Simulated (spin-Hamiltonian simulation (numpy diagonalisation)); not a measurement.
# Nb⁴⁺: resonance fields against angle

Each point is a computed resonance of Nb⁴⁺ at 34 GHz for one direction of the field in the zx plane. Spin S = 1/2; g⊥ = 1.9394 and g∥ = 1.8855; A⊥(⁹³Nb) = −265 MHz and A∥(⁹³Nb) = −699 MHz.

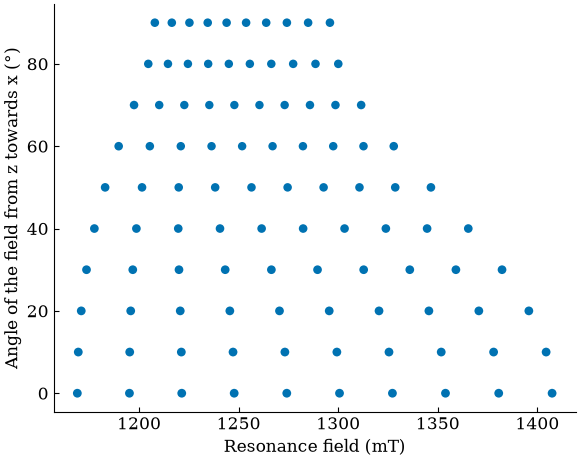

The ⁹³Nb nucleus, with spin 9/2, splits the resonance into ten. With the field along z the lines run from 1169.0 to 1407.4 mT, so |A| = g μ_B ΔB/h = 699 MHz for a mean step of 26.49 mT. With the field along x the lines run from 1207.9 to 1295.8 mT, so |A| = g μ_B ΔB/h = 265 MHz for a mean step of 9.77 mT.
